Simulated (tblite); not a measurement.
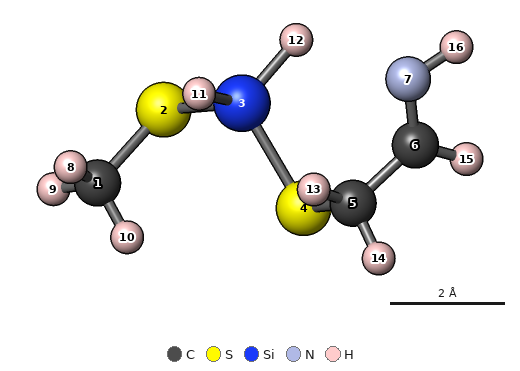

Fig. 1: The structure as given in the input (ball-and-stick view, seen at a tilt; atoms are numbered from 1 in the order of the input). Bond lengths as drawn: C–C 1.50 Å, C–H 1.09 to 1.10 Å, C–N 1.30 Å, C–S 1.80 to 1.81 Å, H–N 1.04 Å, H–Si 1.48 to 1.49 Å and S–Si 2.13 to 2.15 Å.

## C3H9NS2Si: geometry relaxation (part 1 of 4)

- system: C3H9NS2Si
- method: GFN2-xTB geometry optimisation, gas phase (tblite 0.8.0)

It belongs to a series of runs on one base structure; here: H on C replaced by CH=NH.

The input
```
{"job": {"kind": "relax", "xc": "GFN2-xTB", "basis": "xTB"}, "charge": 0, "multiplicity": 1}
C      3.423500    -0.200000     0.739900
S      2.246600     0.728400     1.757900
Si     0.498900     0.830400     0.552200
S     -0.275300    -1.157200     0.321100
C     -1.523900    -0.986900    -0.963900
C     -2.711600    -0.226700    -0.441600
N     -2.912800     1.012300    -0.762000
H      3.591600     0.320300    -0.205900
H      4.376500    -0.276900     1.266300
H      3.045800    -1.210600     0.551300
H      0.867800     1.351400    -0.788100
H     -0.520900     1.673600     1.236800
H     -1.107800    -0.480400    -1.837300
H     -1.860900    -1.980400    -1.274500
H     -3.383600    -0.742500     0.262200
H     -3.761300     1.354200    -0.271500
```

The first line tells a small driver script what to run in tblite; the rest is the geometry in Å.

Launched with:
```bash
OMP_NUM_THREADS=1 python <driver script> task.json out
```

The program's output
```
step      E/eV     max force
  0    -602.86794    2.503
  1    -602.95347    2.222
  2    -602.99953    0.392
  3    -603.01007    0.361
  4    -603.02324    0.336
  5    -603.03514    0.303
  6    -603.04325    0.218
  7    -603.04612    0.113
  8    -603.04787    0.121
  9    -603.04979    0.129
 10    -603.05179    0.131
 11    -603.05356    0.100
 12    -603.05518    0.129
 13    -603.05687    0.140
 14    -603.05858    0.103
 15    -603.05996    0.078
 16    -603.06090    0.067
 17    -603.06160    0.083
 18    -603.06226    0.078
 19    -603.06300    0.067
 20    -603.06391    0.094
 21    -603.06512    0.106
 22    -603.06670    0.115
 23    -603.06848    0.119
 24    -603.07000    0.095
 25    -603.07094    0.079
 26    -603.07150    0.074
 27    -603.07202    0.058
 28    -603.07263    0.066
 29    -603.07329    0.078
 30    -603.07382    0.057
 31    -603.07415    0.041
 32    -603.07441    0.041
 33    -603.07473    0.043
 34    -603.07516    0.054
 35    -603.07562    0.063
 36    -603.07599    0.051
 37    -603.07631    0.049
 38    -603.07668    0.054
 39    -603.07719    0.061
 40    -603.07784    0.088
 41    -603.07861    0.102
 42    -603.07953    0.089
 43    -603.08062    0.111
 44    -603.08170    0.107
 45    -603.08256    0.074
 46    -603.08315    0.073
 47    -603.08363    0.060
 48    -603.08409    0.054
 49    -603.08446    0.050
 50    -603.08476    0.047
 51    -603.08508    0.052
 52    -603.08545    0.043
 53    -603.08578    0.036
 54    -603.08599    0.031
 55    -603.08614    0.042
 56    -603.08632    0.042
 57    -603.08651    0.037
 58    -603.08666    0.024
 59    -603.08673    0.018
 60    -603.08676    0.018
 61    -603.08681    0.020
 62    -603.08688    0.025
 63    -603.08697    0.025
 64    -603.08705    0.019
 65    -603.08713    0.023
 66    -603.08721    0.021
 67    -603.08730    0.025
 68    -603.08742    0.029
 69    -603.08756    0.030
 70    -603.08771    0.039
 71    -603.08785    0.036
 72    -603.08796    0.031
 73    -603.08805    0.027
 74    -603.08813    0.023
 75    -603.08822    0.026
 76    -603.08830    0.019
 77    -603.08836    0.019
 78    -603.08842    0.019
 79    -603.08846    0.015
 80    -603.08849    0.012
 81    -603.08851    0.010
 82    -603.08852    0.011
 83    -603.08854    0.012
 84    -603.08856    0.014
 85    -603.08858    0.014
 86    -603.08861    0.015
 87    -603.08866    0.018
 88    -603.08870    0.015
 89    -603.08873    0.010
 90    -603.08874    0.012
 91    -603.08876    0.014
 92    -603.08879    0.016
 93    -603.08882    0.017
 94    -603.08885    0.016
 95    -603.08889    0.017
 96    -603.08893    0.018
 97    -603.08899    0.024
 98    -603.08904    0.023
 99    -603.08907    0.012
100    -603.08909    0.010
101    -603.08911    0.012
102    -603.08913    0.017
103    -603.08917    0.018
104    -603.08920    0.014
105    -603.08922    0.011
106    -603.08924    0.015
107    -603.08926    0.021
108    -603.08929    0.022
109    -603.08931    0.012
110    -603.08931    0.005
```

Trajectory as extended XYZ (Å, eV, eV/Å), 50 of the 111 frames kept, from step=0 to step=110
```
16
Properties=species:S:1:pos:R:3:forces:R:3 step=0 energy=-602.86794
C     3.4235   -0.2000    0.7399    0.2120  -0.4050  -0.4870
S     2.2466    0.7284    1.7579    0.1120   0.1720   0.3950
Si    0.4989    0.8304    0.5522   -0.6120   0.6150  -0.4270
S    -0.2753   -1.1572    0.3211    0.2890  -0.3710   0.2820
C    -1.5239   -0.9869   -0.9639   -1.1160   0.5080  -0.5240
C    -2.7116   -0.2267   -0.4416   -0.0880   2.0010  -0.4660
N    -2.9128    1.0123   -0.7620   -0.2290  -2.2550   1.0610
H     3.5916    0.3203   -0.2059   -0.0900  -0.0670   0.1490
H     4.3765   -0.2769    1.2663   -0.2870   0.1340   0.0920
H     3.0458   -1.2106    0.5513    0.0140   0.2680   0.0530
H     0.8678    1.3514   -0.7881   -0.1260  -0.2140   0.4160
H    -0.5209    1.6736    1.2368    0.6160  -0.4020  -0.2470
H    -1.1078   -0.4804   -1.8373    0.0680   0.0890   0.1580
H    -1.8609   -1.9804   -1.2745    0.2440  -0.0400   0.2470
H    -3.3836   -0.7425    0.2622    0.3880  -0.1690  -0.1850
H    -3.7613    1.3542   -0.2715    0.6060   0.1380  -0.5170
16
Properties=species:S:1:pos:R:3:forces:R:3 step=2 energy=-602.99953
C     3.4282   -0.2084    0.7294   -0.0230   0.0390   0.0020
S     2.2490    0.7325    1.7664   -0.0210   0.0430  -0.0180
Si    0.4849    0.8439    0.5422   -0.0560  -0.0200  -0.0770
S    -0.2697   -1.1655    0.3264   -0.0460  -0.0380  -0.0810
C    -1.5504   -0.9734   -0.9755   -0.1840   0.0870  -0.0950
C    -2.7109   -0.2124   -0.4422   -0.1550  -0.0380   0.1660
N    -2.9229    0.9892   -0.7447    0.2700  -0.1620  -0.0880
H     3.5893    0.3190   -0.2032   -0.0420   0.0250  -0.0750
H     4.3691   -0.2734    1.2689   -0.1300   0.0780   0.0980
H     3.0453   -1.2054    0.5522   -0.0950  -0.0610  -0.0260
H     0.8646    1.3461   -0.7781   -0.0500  -0.0820   0.0940
H    -0.5054    1.6639    1.2309    0.2400  -0.1070  -0.0320
H    -1.1056   -0.4776   -1.8340    0.0450   0.1570   0.0210
H    -1.8552   -1.9810   -1.2675    0.0940   0.0210   0.1830
H    -3.3716   -0.7472    0.2563    0.2710  -0.2810  -0.0340
H    -3.7461    1.3587   -0.2848   -0.1180   0.3380  -0.0360
16
Properties=species:S:1:pos:R:3:forces:R:3 step=4 energy=-603.02324
C     3.4261   -0.2082    0.7271   -0.1230   0.0310   0.0060
S     2.2476    0.7358    1.7661   -0.0700   0.0150  -0.1070
Si    0.4808    0.8426    0.5366    0.1480  -0.2610   0.0500
S    -0.2720   -1.1686    0.3218   -0.0850   0.0400  -0.1130
C    -1.5635   -0.9662   -0.9821    0.2170  -0.0340   0.0440
C    -2.7160   -0.2170   -0.4341    0.0120   0.1680  -0.1140
N    -2.9172    0.9845   -0.7441   -0.0630  -0.0300   0.0870
H     3.5863    0.3200   -0.2068   -0.0320  -0.0050  -0.0260
H     4.3605   -0.2681    1.2756   -0.0730   0.0490   0.0680
H     3.0399   -1.2069    0.5511   -0.0490   0.0220  -0.0100
H     0.8613    1.3407   -0.7722    0.0040  -0.0100  -0.1070
H    -0.4896    1.6569    1.2291    0.0210   0.0540   0.0970
H    -1.1034   -0.4675   -1.8318   -0.0580   0.1180   0.0240
H    -1.8491   -1.9804   -1.2559    0.0160  -0.0320   0.0520
H    -3.3554   -0.7663    0.2556    0.0080  -0.2910   0.1680
H    -3.7439    1.3777   -0.2931    0.1270   0.1670  -0.1210
16
Properties=species:S:1:pos:R:3:forces:R:3 step=7 energy=-603.04612
C     3.4138   -0.2052    0.7245   -0.0400   0.0120   0.0050
S     2.2402    0.7415    1.7575   -0.0070   0.0150   0.0040
Si    0.4864    0.8209    0.5332   -0.0070   0.0030  -0.0180
S    -0.2801   -1.1719    0.3088    0.0600  -0.0730   0.0590
C    -1.5616   -0.9591   -0.9854    0.0810  -0.0120   0.0480
C    -2.7213   -0.2193   -0.4288    0.0470  -0.0540   0.0100
N    -2.9151    0.9807   -0.7385   -0.0190  -0.0300   0.0080
H     3.5792    0.3198   -0.2122   -0.0210  -0.0270   0.0270
H     4.3407   -0.2571    1.2884   -0.0590   0.0050  -0.0190
H     3.0286   -1.2055    0.5490   -0.0240   0.0480   0.0070
H     0.8575    1.3321   -0.7755   -0.0010  -0.0360  -0.0850
H    -0.4665    1.6522    1.2357    0.0200   0.0110   0.0580
H    -1.1068   -0.4445   -1.8284   -0.0760   0.0220  -0.0200
H    -1.8400   -1.9811   -1.2393   -0.0040   0.0360  -0.1070
H    -3.3319   -0.8113    0.2665   -0.0070   0.0580   0.0190
H    -3.7306    1.4167   -0.3126    0.0570   0.0220   0.0030
16
Properties=species:S:1:pos:R:3:forces:R:3 step=9 energy=-603.04979
C     3.4086   -0.2035    0.7249   -0.0150   0.0190   0.0170
S     2.2383    0.7435    1.7562   -0.0120   0.0390   0.0360
Si    0.4874    0.8172    0.5318   -0.0610   0.0790  -0.0630
S    -0.2768   -1.1775    0.3112    0.0660  -0.0480   0.0380
C    -1.5539   -0.9598   -0.9819   -0.0750   0.0030  -0.0250
C    -2.7187   -0.2221   -0.4277    0.0080  -0.0290   0.0860
N    -2.9155    0.9773   -0.7375    0.1040  -0.0530  -0.0540
H     3.5766    0.3178   -0.2111   -0.0170   0.0160  -0.0260
H     4.3338   -0.2553    1.2888   -0.0060  -0.0030   0.0070
H     3.0249   -1.2019    0.5492   -0.0560  -0.0240   0.0030
H     0.8570    1.3281   -0.7831   -0.0280  -0.0700   0.0060
H    -0.4624    1.6528    1.2415    0.0620  -0.0390   0.0060
H    -1.1133   -0.4396   -1.8294   -0.0100   0.0150   0.0120
H    -1.8392   -1.9785   -1.2458    0.0280   0.0420  -0.0760
H    -3.3299   -0.8132    0.2702    0.0220   0.0630  -0.0040
H    -3.7247    1.4235   -0.3146   -0.0080  -0.0090   0.0370
16
Properties=species:S:1:pos:R:3:forces:R:3 step=11 energy=-603.05356
C     3.4008   -0.2006    0.7261   -0.0020   0.0000   0.0040
S     2.2344    0.7490    1.7566   -0.0390   0.0460   0.0000
Si    0.4852    0.8166    0.5261   -0.0180   0.0120  -0.0190
S    -0.2688   -1.1868    0.3154   -0.0020   0.0420  -0.0690
C    -1.5489   -0.9604   -0.9791   -0.0770   0.0000  -0.0320
C    -2.7141   -0.2266   -0.4214    0.0010   0.0400   0.0530
N    -2.9111    0.9710   -0.7383    0.0940   0.0160  -0.0300
H     3.5719    0.3166   -0.2116   -0.0230   0.0350  -0.0280
H     4.3248   -0.2532    1.2901    0.0260  -0.0130   0.0180
H     3.0163   -1.1986    0.5499   -0.0620  -0.0290   0.0140
H     0.8542    1.3182   -0.7925   -0.0360  -0.0640   0.0180
H    -0.4532    1.6512    1.2495    0.0250  -0.0280  -0.0100
H    -1.1217   -0.4320   -1.8290    0.0540   0.0190   0.0550
H    -1.8361   -1.9731   -1.2587    0.0310  -0.0130  -0.0350
H    -3.3262   -0.8126    0.2759    0.0030   0.0170   0.0460
H    -3.7152    1.4304   -0.3162    0.0250  -0.0800   0.0140
16
Properties=species:S:1:pos:R:3:forces:R:3 step=13 energy=-603.05687
C     3.3936   -0.1983    0.7270   -0.0060  -0.0130  -0.0090
S     2.2282    0.7572    1.7564   -0.0090   0.0150  -0.0540
Si    0.4823    0.8161    0.5201    0.0320  -0.0680   0.0430
S    -0.2623   -1.1920    0.3135   -0.0550   0.0580  -0.1150
C    -1.5495   -0.9607   -0.9788    0.0300  -0.0140  -0.0020
C    -2.7095   -0.2283   -0.4125    0.0190   0.0340  -0.0440
N    -2.9014    0.9673   -0.7403    0.0060   0.0480   0.0460
H     3.5658    0.3177   -0.2133   -0.0290   0.0060   0.0310
H     4.3180   -0.2522    1.2924   -0.0070  -0.0170  -0.0100
H     3.0043   -1.1969    0.5518   -0.0300   0.0380   0.0290
H     0.8492    1.3047   -0.8001   -0.0230  -0.0260  -0.0320
H    -0.4434    1.6479    1.2561   -0.0450   0.0140   0.0000
H    -1.1252   -0.4234   -1.8245    0.0630   0.0290   0.0550
H    -1.8312   -1.9697   -1.2726    0.0040  -0.0490  -0.0020
H    -3.3225   -0.8110    0.2848   -0.0030   0.0170   0.0730
H    -3.7041    1.4307   -0.3172    0.0530  -0.0710  -0.0080
16
Properties=species:S:1:pos:R:3:forces:R:3 step=16 energy=-603.06090
C     3.3845   -0.1961    0.7282   -0.0120   0.0060   0.0070
S     2.2217    0.7687    1.7510    0.0430   0.0070  -0.0090
Si    0.4802    0.8111    0.5166   -0.0170   0.0020   0.0050
S    -0.2591   -1.1942    0.3004    0.0080  -0.0580   0.0160
C    -1.5482   -0.9631   -0.9803    0.0290  -0.0050  -0.0310
C    -2.7025   -0.2292   -0.4058    0.0090  -0.0380  -0.0400
N    -2.8859    0.9663   -0.7388   -0.0150  -0.0090   0.0370
H     3.5553    0.3197   -0.2121   -0.0080  -0.0120   0.0170
H     4.3093   -0.2537    1.2932   -0.0190  -0.0170  -0.0200
H     2.9859   -1.1913    0.5574   -0.0140   0.0210   0.0150
H     0.8398    1.2851   -0.8120   -0.0230  -0.0010  -0.0090
H    -0.4374    1.6448    1.2625   -0.0500   0.0010  -0.0310
H    -1.1213   -0.4102   -1.8135    0.0360   0.0190  -0.0150
H    -1.8249   -1.9700   -1.2895   -0.0080  -0.0040   0.0240
H    -3.3167   -0.8033    0.3018    0.0520   0.0420  -0.0020
H    -3.6884    1.4244   -0.3162   -0.0140   0.0460   0.0350
16
Properties=species:S:1:pos:R:3:forces:R:3 step=18 energy=-603.06226
C     3.3810   -0.1951    0.7290   -0.0040   0.0040   0.0040
S     2.2228    0.7729    1.7483   -0.0080   0.0400   0.0300
Si    0.4788    0.8088    0.5165   -0.0290   0.0170  -0.0150
S    -0.2582   -1.1986    0.2966    0.0350  -0.0460   0.0530
C    -1.5450   -0.9644   -0.9830   -0.0110   0.0120  -0.0220
C    -2.6996   -0.2312   -0.4075    0.0060   0.0130   0.0200
N    -2.8825    0.9658   -0.7352    0.0060   0.0010  -0.0240
H     3.5514    0.3194   -0.2103    0.0070   0.0020  -0.0330
H     4.3055   -0.2557    1.2918    0.0150  -0.0150   0.0030
H     2.9792   -1.1879    0.5604   -0.0280  -0.0290   0.0000
H     0.8350    1.2793   -0.8164   -0.0290  -0.0060   0.0260
H    -0.4402    1.6441    1.2619   -0.0280  -0.0220  -0.0470
H    -1.1167   -0.4049   -1.8111    0.0240  -0.0100  -0.0350
H    -1.8237   -1.9710   -1.2927    0.0060   0.0150   0.0030
H    -3.3111   -0.7979    0.3074    0.0480  -0.0100  -0.0140
H    -3.6843    1.4252   -0.3130   -0.0110   0.0340   0.0510
16
Properties=species:S:1:pos:R:3:forces:R:3 step=20 energy=-603.06391
C     3.3755   -0.1938    0.7300   -0.0010  -0.0080  -0.0080
S     2.2230    0.7820    1.7467   -0.0550   0.0450   0.0110
Si    0.4749    0.8061    0.5154    0.0000  -0.0270   0.0070
S    -0.2542   -1.2078    0.2956    0.0040   0.0270   0.0180
C    -1.5409   -0.9648   -0.9877    0.0060   0.0260   0.0320
C    -2.6944   -0.2324   -0.4082    0.0300   0.0770   0.0450
N    -2.8789    0.9657   -0.7317   -0.0080   0.0360  -0.0470
H     3.5466    0.3189   -0.2103    0.0100  -0.0080  -0.0330
H     4.3010   -0.2593    1.2905    0.0160  -0.0090   0.0100
H     2.9678   -1.1849    0.5645   -0.0230  -0.0210  -0.0060
H     0.8263    1.2707   -0.8207   -0.0230  -0.0020   0.0250
H    -0.4461    1.6415    1.2576   -0.0320  -0.0240  -0.0420
H    -1.1091   -0.3985   -1.8105    0.0020  -0.0540  -0.0220
H    -1.8213   -1.9710   -1.2970    0.0150   0.0300  -0.0250
H    -3.2997   -0.7927    0.3143    0.0230  -0.0680  -0.0010
H    -3.6781    1.4292   -0.3056    0.0350  -0.0180   0.0360
16
Properties=species:S:1:pos:R:3:forces:R:3 step=22 energy=-603.06670
C     3.3656   -0.1921    0.7312   -0.0150  -0.0100  -0.0110
S     2.2193    0.8016    1.7443   -0.0320  -0.0100  -0.0570
Si    0.4679    0.7993    0.5142    0.0320  -0.0560   0.0360
S    -0.2474   -1.2217    0.2951   -0.0540   0.0930  -0.0410
C    -1.5331   -0.9631   -0.9933    0.0450   0.0280   0.0800
C    -2.6825   -0.2287   -0.4056    0.0580   0.0670   0.0300
N    -2.8727    0.9687   -0.7294   -0.0210   0.0390  -0.0060
H     3.5389    0.3168   -0.2128    0.0020  -0.0440   0.0180
H     4.2940   -0.2665    1.2886   -0.0370   0.0090  -0.0020
H     2.9458   -1.1812    0.5714    0.0050   0.0410  -0.0020
H     0.8088    1.2556   -0.8259   -0.0030   0.0130   0.0010
H    -0.4598    1.6346    1.2459   -0.0470  -0.0180  -0.0190
H    -1.0953   -0.3923   -1.8114   -0.0260  -0.0870   0.0070
H    -1.8159   -1.9679   -1.3065    0.0110   0.0570  -0.0320
H    -3.2767   -0.7888    0.3260    0.0140  -0.0640   0.0010
H    -3.6645    1.4348   -0.2889    0.0680  -0.0560  -0.0030
```

Cost: the GFN2-xTB geometry optimisation behind this (16 atoms in its input) needed 1.4 s of wall time on one thread of Arm Neoverse N1, with a peak memory of 0.18 GiB. The host was shared with other jobs.
